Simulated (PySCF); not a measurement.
## SiOF₂: geometry relaxation

System: SiOF₂.
Method: RKS PBE-D4/def2-SVP, density fitting (PySCF 2.14.0).

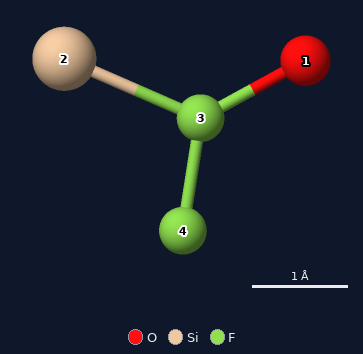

*The input geometry (ball-and-stick view, seen on its broad side; atoms are numbered from 1 in the order of the input).*

Bond lengths as drawn: F–F 1.20 Å, F–O 1.26 Å and F–Si 1.56 Å.

### Results in brief

```json
{"quantity": "outcome", "value": "converged"}
{"quantity": "total energy", "value": "−15336.7450 eV"}
{"quantity": "largest force (length of the vector) at the end", "value": "0.033 eV/Å"}
{"quantity": "hardware", "value": "2 threads of Intel Xeon, 163 GiB of memory available, shared host"}
{"quantity": "wall time", "value": "2.3 min (CPU time 4.3 min)"}
{"quantity": "peak memory", "value": "0.58 GiB"}
```

### Input
```python
import json, numpy as np
from pyscf import gto, scf, dft, mp, cc
EV, BOHR = 27.211386245988, 0.529177210903
mol = gto.M(atom="""
O 0.278656 -0.294568 -1.276273
Si -0.899877 1.193775 0.409160
F -0.022314 -0.001915 -0.088262
F 0.300561 -0.578162 0.913583
""", basis="def2-svp", charge=0, spin=0, max_memory=4335, verbose=0)
def mean_field(mol, dm=None):
    mf = dft.RKS(mol, xc="pbe").density_fit()
    mf.conv_tol = 1e-9; mf.grids.level = 4
    mf.kernel(dm0=dm)
    if not mf.converged: mf = mf.newton().run(mf.mo_coeff, mf.mo_occ)
    assert mf.converged
    return mf
def d4(mol):
    from pyscf.dispersion.dftd4 import DFTD4Dispersion
    real = gto.M(atom=[(mol.atom_pure_symbol(i), mol.atom_coord(i)) for i in range(4)], unit='B', charge=mol.charge, spin=None, basis='def2-svp', verbose=0)
    r = DFTD4Dispersion(real, xc="pbe", atm=True).get_dispersion(grad=True); return r["energy"], r["gradient"]
def energy_and_gradient(mol, dm=None):
    mf = mean_field(mol, dm); e, g = d4(mol)
    return mf, (mf.e_tot + e) * EV, (mf.nuc_grad_method().kernel()[:4] + g) * EV / BOHR
out = {}
# rational-function steps on a BFGS-updated Hessian; the first Hessian (eV/A^2) comes from GFN2-xTB
H = np.load("h0.npy"); x = mol.atom_coords(unit="A").ravel(); dm = old = None; trust = 0.2; steps = []
for it in range(90):
    mol.set_geom_(x.reshape(-1, 3), unit="A"); mf, e, g = energy_and_gradient(mol, dm); g = g.ravel(); dm = mf.make_rdm1()
    print(f"relax step {it + 1}: E = {e:.6f} eV, largest force component {abs(g).max():.4f} eV/A", flush=True); steps.append([e, x.reshape(-1, 3).tolist(), (-g).reshape(-1, 3).tolist()])
    if abs(g).max() < 0.03: out['converged'] = True; break
    if old is not None:
        s, z = x - old[0], g - old[1]
        if s @ z > 1e-8: H = H + np.outer(z, z) / (s @ z) - np.outer(H @ s, H @ s) / (s @ H @ s)
        trust = max(0.03, trust / 2) if e > old[2] + 1e-4 else min(0.35, trust * 1.3)
    w, V = np.linalg.eigh(H); w = np.maximum(abs(w), 0.08); f = V.T @ g; M = np.diag(np.append(w, 0.0)); M[-1, :-1] = M[:-1, -1] = f
    dx = V @ (-f / (w - np.linalg.eigvalsh(M)[0])); big = np.linalg.norm(dx.reshape(-1, 3), axis=1).max(); dx *= min(1, trust / big)
    old = (x, g, e); x = x + dx
out.update(energy=e, forces=steps[-1][2], positions=steps[-1][1], steps=steps)
out['s2'] = mf.spin_square()[0]; out['nelec'] = mol.nelec
print(f"Total energy {out['energy']:.6f} eV, <S^2> {out['s2']:.4f}")
json.dump(out, open("out.json", "w"), default=float)
```

Command:
```bash
OMP_NUM_THREADS=2 python run.py
```

### What the program printed
```
relax step 1: E = -15317.214411 eV, largest force component 26.8520 eV/A
relax step 2: E = -15324.818701 eV, largest force component 13.4433 eV/A
relax step 3: E = -15327.929502 eV, largest force component 6.5299 eV/A
relax step 4: E = -15329.752831 eV, largest force component 3.1286 eV/A
relax step 5: E = -15331.787470 eV, largest force component 4.5013 eV/A
relax step 6: E = -15333.393664 eV, largest force component 0.9112 eV/A
relax step 7: E = -15333.404334 eV, largest force component 2.5950 eV/A
relax step 8: E = -15333.943199 eV, largest force component 3.4941 eV/A
relax step 9: E = -15333.912632 eV, largest force component 5.1782 eV/A
relax step 10: E = -15334.326593 eV, largest force component 3.3792 eV/A
relax step 11: E = -15334.255636 eV, largest force component 3.3452 eV/A
relax step 12: E = -15334.533640 eV, largest force component 1.6253 eV/A
relax step 13: E = -15334.637173 eV, largest force component 0.8141 eV/A
relax step 14: E = -15334.683419 eV, largest force component 1.1426 eV/A
relax step 15: E = -15334.716272 eV, largest force component 1.4817 eV/A
relax step 16: E = -15334.935613 eV, largest force component 1.1615 eV/A
relax step 17: E = -15335.003490 eV, largest force component 2.0835 eV/A
relax step 18: E = -15335.295976 eV, largest force component 1.7585 eV/A
relax step 19: E = -15335.644058 eV, largest force component 2.1238 eV/A
relax step 20: E = -15336.106878 eV, largest force component 2.6039 eV/A
relax step 21: E = -15336.425458 eV, largest force component 1.3898 eV/A
relax step 22: E = -15336.576272 eV, largest force component 1.4493 eV/A
relax step 23: E = -15336.642348 eV, largest force component 1.5770 eV/A
relax step 24: E = -15336.656111 eV, largest force component 1.3993 eV/A
relax step 25: E = -15336.728136 eV, largest force component 0.5224 eV/A
relax step 26: E = -15336.713718 eV, largest force component 0.7359 eV/A
relax step 27: E = -15336.741247 eV, largest force component 0.1570 eV/A
relax step 28: E = -15336.742038 eV, largest force component 0.0802 eV/A
relax step 29: E = -15336.742897 eV, largest force component 0.0567 eV/A
relax step 30: E = -15336.744558 eV, largest force component 0.0496 eV/A
relax step 31: E = -15336.744971 eV, largest force component 0.0243 eV/A
```

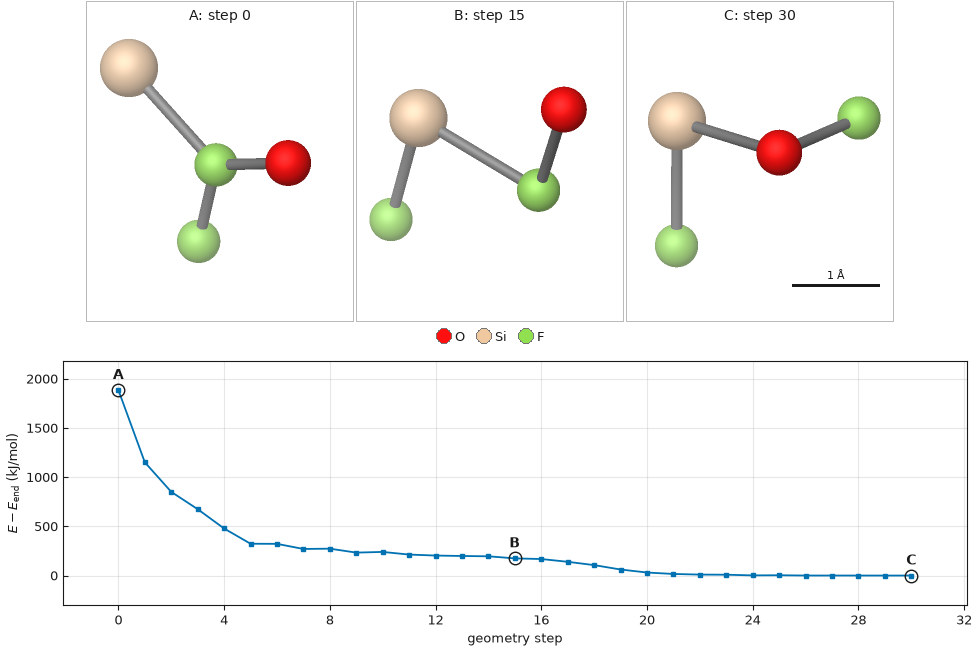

*Frames of the relaxation (ball-and-stick view, seen at a tilt) above the curves, on which the letters mark them (the first geometry is step 0 here and step 1 in the log).*

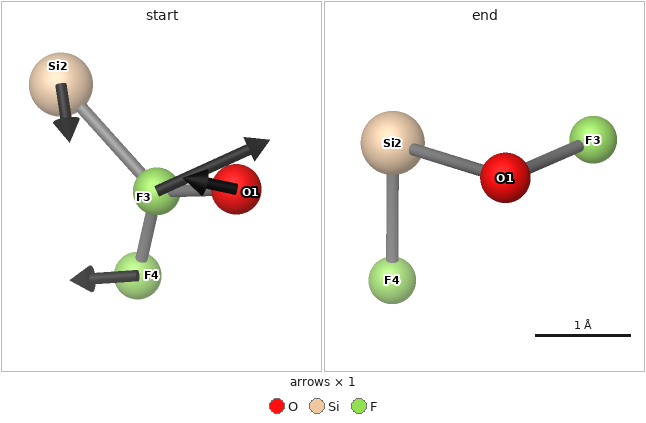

*Before (left) and after (right) the relaxation, at one scale (ball-and-stick view, seen at a tilt). The black arrows give the displacements, at true length.*

The energy falls by 1884.4 kJ/mol in 30 geometry steps. The largest force component goes from 27 to 0.024 eV/Å. F3 moves most after the best rigid fit: 1.31 Å. By element the largest moves are F 1.31 Å, Si 0.64 Å, O 0.59 Å. Distances before and after: F3–F4 1.200 → 2.767 Å, O1–Si2 2.539 → 1.807 Å, Si2–F3 1.564 → 2.122 Å, Si2–F4 2.199 → 1.645 Å. New bonds form: O1–Si2 (2.54 → 1.81 Å), Si2–F4 (2.20 → 1.64 Å). Bonds break: F3–F4 (1.20 → 2.77 Å), Si2–F3 (1.56 → 2.12 Å). (Atoms are counted from 1 in the order of the input.)

```
Total energy -15336.744971 eV, <S^2> 0.0000
```

### Trajectory as extended XYZ (Å, eV, eV/Å), 31 frames, from step=1 to step=31
```
4
Properties=species:S:1:pos:R:3:forces:R:3 step=1 energy=-15317.21441
O     0.2787   -0.2946   -1.2763    3.7248  -2.6431 -11.3185
Si   -0.8999    1.1938    0.4092   -6.1568   9.3426   3.0381
F    -0.0223   -0.0019   -0.0883   -7.6353   9.5875 -18.5735
F     0.3006   -0.5782    0.9136   10.0663 -16.2854  26.8520
4
Properties=species:S:1:pos:R:3:forces:R:3 step=2 energy=-15324.81870
O     0.3295   -0.3209   -1.4242    1.6543  -0.2350  -4.9204
Si   -1.0051    1.3582    0.4528   -0.2207   1.1035   0.7355
F    -0.0461   -0.0361   -0.1340   -5.9605   5.1510  -9.2591
F     0.3787   -0.6819    1.0635    4.5273  -6.0176  13.4433
4
Properties=species:S:1:pos:R:3:forces:R:3 step=3 energy=-15327.92950
O     0.3413   -0.3205   -1.5657    0.3075   0.6157  -2.0480
Si   -1.0540    1.3644    0.4928    1.4692  -1.4290   0.2266
F    -0.1225   -0.1133   -0.2116   -3.3135   1.2590  -4.7092
F     0.4925   -0.6108    1.2426    1.5379  -0.4464   6.5299
4
Properties=species:S:1:pos:R:3:forces:R:3 step=4 energy=-15329.75283
O     0.2900   -0.3774   -1.7221   -0.3296   0.2967  -0.3149
Si   -1.0425    1.3278    0.5378    2.6693  -3.1286   0.4609
F    -0.1749   -0.2506   -0.3300   -1.2089   0.7930  -1.8298
F     0.5849   -0.3806    1.4722   -1.1322   2.0396   1.6850
4
Properties=species:S:1:pos:R:3:forces:R:3 step=5 energy=-15331.78747
O     0.3094   -0.4299   -1.9245   -0.5672   0.0742   0.7244
Si   -0.8074    1.3237    0.7971    3.0429  -4.5013   0.9559
F    -0.2276   -0.3724   -0.5618    0.0555   0.9634  -0.8296
F     0.3821   -0.2015    1.6478   -2.5306   3.4614  -0.8526
4
Properties=species:S:1:pos:R:3:forces:R:3 step=6 energy=-15333.39366
O     0.3674   -0.4757   -2.1075   -0.4018   0.1662   0.4600
Si   -0.6964    1.1780    1.0590    0.4791  -0.9112  -0.7595
F    -0.2628   -0.4564   -0.8108    0.2188   0.4820   0.2598
F     0.2485    0.0737    1.8177   -0.2940   0.2620   0.0408
4
Properties=species:S:1:pos:R:3:forces:R:3 step=7 energy=-15333.40433
O     0.3689   -0.7048   -1.9544    0.5956  -0.1625  -1.7391
Si   -0.6722    1.1968    0.7103    1.8784  -2.4623   1.4041
F    -0.2328   -0.4135   -0.7477   -0.7526   0.8909   2.5950
F     0.1940    0.2414    1.9526   -1.7197   1.7381  -2.2615
4
Properties=species:S:1:pos:R:3:forces:R:3 step=8 energy=-15333.94320
O     0.2474   -0.4082   -1.9520    0.8285   0.1313  -2.8434
Si   -0.4189    1.1130    0.6891    0.7554  -2.0236   0.6657
F    -0.2159   -0.3601   -0.6618   -0.8978   0.4927   3.4941
F     0.0470   -0.0211    1.8879   -0.6880   1.4021  -1.3221
4
Properties=species:S:1:pos:R:3:forces:R:3 step=9 energy=-15333.91263
O     0.2107   -0.0692   -2.0309    0.3346   0.5387  -1.2752
Si   -0.4110    0.7752    0.7502   -2.4600   5.1782  -5.1414
F    -0.2111   -0.2984   -0.6152   -0.2067  -1.2660   1.2599
F     0.0704   -0.0829    1.8576    2.3362  -4.4489   5.1535
4
Properties=species:S:1:pos:R:3:forces:R:3 step=10 energy=-15334.32659
O     0.2967    0.0256   -1.9982    0.2582   0.5728  -0.6751
Si   -0.3810    0.7869    0.6217   -0.4156   3.1263   2.0744
F    -0.1892   -0.2991   -0.5490    0.0929  -3.3792  -1.5376
F    -0.0668   -0.1878    1.8855    0.0598  -0.3177   0.1368
4
Properties=species:S:1:pos:R:3:forces:R:3 step=11 energy=-15334.25564
O     0.3236   -0.0311   -2.0467   -0.2503   0.2935   0.9755
Si   -0.3977    1.0018    0.6945    0.8983  -3.3452   0.4210
F    -0.1851   -0.3989   -0.5718   -0.1368   0.8600   0.1177
F    -0.0812   -0.2467    1.8837   -0.5116   2.1902  -1.5147
4
Properties=species:S:1:pos:R:3:forces:R:3 step=12 energy=-15334.53364
O     0.3880    0.0420   -2.0441   -0.2319   0.3220   0.8542
Si   -0.4337    0.8945    0.6833    0.6351  -1.6253  -0.0705
F    -0.1828   -0.3920   -0.5886   -0.1243   0.2413   0.1602
F    -0.1115   -0.2187    1.9085   -0.2822   1.0625  -0.9411
4
Properties=species:S:1:pos:R:3:forces:R:3 step=13 energy=-15334.63717
O     0.2952    0.1570   -2.0388   -0.1674   0.2938   0.8141
Si   -0.3826    0.8372    0.6944    0.3238  -0.5172  -0.1843
F    -0.1765   -0.3777   -0.5628   -0.0544  -0.2984  -0.3625
F    -0.0820   -0.2890    1.8693   -0.1051   0.5212  -0.2617
4
Properties=species:S:1:pos:R:3:forces:R:3 step=14 energy=-15334.68342
O     0.3138    0.2141   -2.0076   -0.1154   0.3044   0.7056
Si   -0.3557    0.7765    0.6673    0.0823   0.7545   0.2549
F    -0.1859   -0.3933   -0.5666    0.0188  -1.1426  -0.7420
F    -0.1420   -0.2752    1.9114    0.0148   0.0836  -0.2136
4
Properties=species:S:1:pos:R:3:forces:R:3 step=15 energy=-15334.71627
O     0.1183    0.1829   -1.9742    0.1204   0.6397   0.0371
Si   -0.2805    0.7932    0.6750   -0.0221   1.0745  -0.1770
F    -0.1915   -0.4079   -0.5521   -0.2001  -1.4817  -0.0541
F    -0.0156   -0.2465    1.8973    0.1071  -0.2295   0.1963
4
Properties=species:S:1:pos:R:3:forces:R:3 step=16 energy=-15334.93561
O    -0.0602    0.4458   -1.9067    0.0245   0.0633   1.1615
Si   -0.1373    0.7332    0.6728   -0.0530   0.8932  -0.8455
F    -0.1897   -0.5027   -0.5641   -0.0926  -0.5853  -0.6959
F     0.0240   -0.3516    1.8699    0.1167  -0.3739   0.3763
4
Properties=species:S:1:pos:R:3:forces:R:3 step=17 energy=-15335.00349
O    -0.1355    0.7478   -1.7465   -0.0539  -1.5496   2.0835
Si    0.0496    0.6671    0.5668   -0.1453  -0.8587  -0.1805
F    -0.2345   -0.7012   -0.6590    0.1785   1.7162  -0.7073
F    -0.0502   -0.3895    1.9000    0.0254   0.6895  -1.1945
4
Properties=species:S:1:pos:R:3:forces:R:3 step=18 energy=-15335.29598
O    -0.0470    0.5513   -1.7394   -0.0094  -0.5138   1.7585
Si   -0.0344    0.7299    0.5581   -0.0531  -0.2728  -0.3998
F    -0.2544   -0.6637   -0.6560    0.0276   0.4058  -0.3715
F    -0.0078   -0.2819    1.9077    0.0316   0.3822  -0.9933
4
Properties=species:S:1:pos:R:3:forces:R:3 step=19 energy=-15335.64406
O    -0.0437    0.4260   -1.5580    0.7060   1.6210   0.2899
Si   -0.0783    0.7924    0.4790   -0.1768   0.5270  -0.4782
F    -0.3486   -0.7141   -0.6973   -0.6846  -2.1238   0.9750
F     0.1426   -0.1488    1.8486    0.1541  -0.0232  -0.7853
4
Properties=species:S:1:pos:R:3:forces:R:3 step=20 energy=-15336.10688
O     0.1380    0.4595   -1.2608    1.0983  -0.2846  -1.2870
Si   -0.2028    0.7918    0.3724   -0.8733   1.8135   2.6039
F    -0.4884   -0.8217   -0.7806   -0.4885  -1.3259  -0.1935
F     0.2307   -0.0752    1.7500    0.2631  -0.1999  -1.1230
4
Properties=species:S:1:pos:R:3:forces:R:3 step=21 energy=-15336.42546
O     0.4483    0.4433   -1.0996   -0.8705  -1.1436   0.4656
Si   -0.4519    0.8315    0.3641    0.6046  -0.8868   1.1009
F    -0.5889   -0.8477   -0.8325    0.8734   1.1677  -0.1756
F     0.2571   -0.0733    1.6395   -0.6071   0.8592  -1.3898
4
Properties=species:S:1:pos:R:3:forces:R:3 step=22 energy=-15336.57627
O     0.1622    0.4784   -1.1894    0.3528  -0.4042   0.0030
Si   -0.3584    0.8537    0.4679    0.0777  -0.1298   1.4493
F    -0.5371   -0.7795   -0.7475   -0.1923  -0.2581  -0.5241
F     0.3989   -0.2079    1.5518   -0.2418   0.7925  -0.9328
4
Properties=species:S:1:pos:R:3:forces:R:3 step=23 energy=-15336.64235
O     0.1921    0.4372   -1.1429    0.2895  -0.4064  -0.3086
Si   -0.3931    0.8672    0.4610    0.2560  -0.3567   1.5770
F    -0.5773   -0.7996   -0.7717   -0.0769  -0.0913  -0.3628
F     0.4370   -0.1649    1.5256   -0.4692   0.8518  -0.9061
4
Properties=species:S:1:pos:R:3:forces:R:3 step=24 energy=-15336.65611
O     0.3779    0.2815   -1.1191   -1.0902  -0.3468   1.0610
Si   -0.4490    0.8803    0.4783    0.1819  -0.3223  -1.3993
F    -0.6556   -0.8331   -0.8457    0.6330   0.9070  -0.0387
F     0.3917   -0.0024    1.5529    0.2761  -0.2361   0.3775
4
Properties=species:S:1:pos:R:3:forces:R:3 step=25 energy=-15336.72814
O     0.2412    0.3046   -1.1215    0.2652   0.5224   0.2469
Si   -0.4048    0.8900    0.4779    0.1758  -0.2483  -0.1771
F    -0.6366   -0.8322   -0.8201   -0.3728  -0.4093   0.1017
F     0.4688   -0.0326    1.5325   -0.0674   0.1347  -0.1705
4
Properties=species:S:1:pos:R:3:forces:R:3 step=26 energy=-15336.71372
O     0.2732    0.3341   -1.0810    0.0208  -0.7016  -0.5342
Si   -0.3942    0.8694    0.4499   -0.3523   0.2807   0.7359
F    -0.6444   -0.8480   -0.8280    0.3189   0.4177  -0.0911
F     0.4430   -0.0378    1.5413    0.0128   0.0044  -0.1096
4
Properties=species:S:1:pos:R:3:forces:R:3 step=27 energy=-15336.74125
O     0.2768    0.3098   -1.0931   -0.0749  -0.0924   0.0696
Si   -0.4133    0.8797    0.4728    0.0386  -0.1330  -0.0166
F    -0.6464   -0.8373   -0.8235    0.0630   0.1570  -0.0051
F     0.4603   -0.0299    1.5324   -0.0257   0.0679  -0.0476
4
Properties=species:S:1:pos:R:3:forces:R:3 step=28 energy=-15336.74204
O     0.2771    0.3030   -1.0912   -0.0016  -0.0161   0.0339
Si   -0.4099    0.8776    0.4731   -0.0033  -0.0802  -0.0364
F    -0.6456   -0.8384   -0.8237   -0.0008   0.0678   0.0145
F     0.4666   -0.0242    1.5337    0.0064   0.0280  -0.0116
4
Properties=species:S:1:pos:R:3:forces:R:3 step=29 energy=-15336.74290
O     0.2854    0.2938   -1.0839    0.0336   0.0218  -0.0090
Si   -0.4123    0.8698    0.4743   -0.0156  -0.0567  -0.0288
F    -0.6448   -0.8404   -0.8220   -0.0299   0.0216   0.0251
F     0.4751   -0.0174    1.5369    0.0121   0.0125   0.0129
4
Properties=species:S:1:pos:R:3:forces:R:3 step=30 energy=-15336.74456
O     0.3132    0.2703   -1.0700    0.0496   0.0453  -0.0400
Si   -0.4244    0.8418    0.4740   -0.0293  -0.0026  -0.0260
F    -0.6413   -0.8465   -0.8187   -0.0420  -0.0269   0.0241
F     0.4872   -0.0013    1.5502    0.0216  -0.0172   0.0422
4
Properties=species:S:1:pos:R:3:forces:R:3 step=31 energy=-15336.74497
O     0.3318    0.2550   -1.0629    0.0150   0.0243  -0.0173
Si   -0.4344    0.8198    0.4735   -0.0003   0.0063  -0.0052
F    -0.6380   -0.8533   -0.8154   -0.0146  -0.0232   0.0075
F     0.4897    0.0036    1.5619    0.0003  -0.0085   0.0154
```
